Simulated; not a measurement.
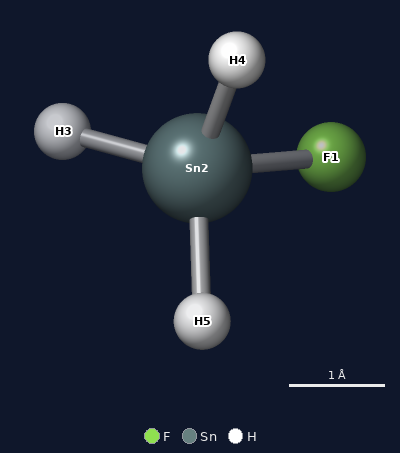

**Figure 1.** The input geometry (ball-and-stick view, seen at a tilt; atoms are numbered from 1 in the order of the input). Sticks mark near contacts. Bond lengths as drawn: F–Sn 1.93 Å and H–Sn 1.70 Å.

## SnH$_{3}$F: single-point calculation

The run: single-point calculation of SnH$_{3}$F, multiplicity 3, SMILES [F][SnH3]. Method and program: PBE0/def2-TZVP, UKS, core potentials def2-TZVP.

The geometry is that of the parent species in another charge or spin state. The geometry comes from this level: PBE0-D4/def2-TZVP.

**Input file**
```yaml
crystal:
  periodic: [false, false, false]
  atoms:
    - {symbol: F, position_ang: [-1.285000, 0.718300, 1.005000]}
    - {symbol: Sn, position_ang: [0.100400, -0.065900, -0.079000]}
    - {symbol: H, position_ang: [-0.528400, -0.054800, -1.659100]}
    - {symbol: H, position_ang: [0.318900, -1.626500, 0.560600]}
    - {symbol: H, position_ang: [1.444100, 0.955200, 0.131000]}
basis:
  gaussian:
    orbitals: def2-TZVP
magnetization:
  spin_polarized: true
  initial_magnetization: 2
hamiltonian:
  xc: {name: PBE0}
accuracy: high
output: {orbitals: {seedname: orbitals}}
```

Hardware: 1 thread of AMD EPYC (Zen 5), 16 GiB of memory available, shared host.

Launch command:
```bash
dft run run.yaml --threads 1 --pin off --max-ram 2610MiB --events-out events.jsonl --progress --plain --runs-dir runs
```

**The program's output**
```
Functional definition: PBE0
  name "PBE0"
  parameter a = 0.25
  parameter kappa = 0.804
  parameter beta = 0.06672455060314922
  exchange = (1 - a)*pbe_x(kappa = kappa, mu = beta*pi^2/3) + a*exact_x
  correlation = pbe_c(beta = beta)
1858 factors; integrals over basis functions are off by at most 4.0e-9 eV
mean field evaluation 1: about -8586.1250 eV, gradient 3.0e1 eV
mean field evaluation 2: about -8548.3456 eV, gradient 1.0e2 eV
mean field evaluation 4: about -8589.1501 eV, gradient 7.4e0 eV
mean field evaluation 8: about -8589.4297 eV, gradient 3.9e-1 eV
mean field evaluation 16: about -8589.4322 eV, gradient 1.4e-2 eV
mean field evaluation 32: about -8589.4364 eV, gradient 4.9e-6 eV
mean field evaluation 64: about -8589.4361 eV, gradient 2.7e-2 eV
mean field evaluation 96: about -8589.4361 eV, gradient 8.7e-2 eV
mean field -8589.43646744 eV, -315.6559680492 hartree, gradient 2.4e-8 eV, S^2 2.008856; 14 other end points of the search recorded, 0 dependent functions left out
reference -8589.43647075 eV, -315.6559681708 hartree; 18, 16 occupied and 81, 83 virtual orbitals, 1858 factors
Total energy: -8589.43647075 eV, -315.6559681708 hartree
```

**Summary**

- outcome: converged
- total energy: −315.655968 hartree
- basis functions: 99
- ⟨S²⟩: 2.009
- SCF solution under orbital rotations: stable
- HOMO (either spin): −3.16 eV
- LUMO (either spin): −7.85 eV
- wall time: 23 s
- peak memory: 0.41 GiB
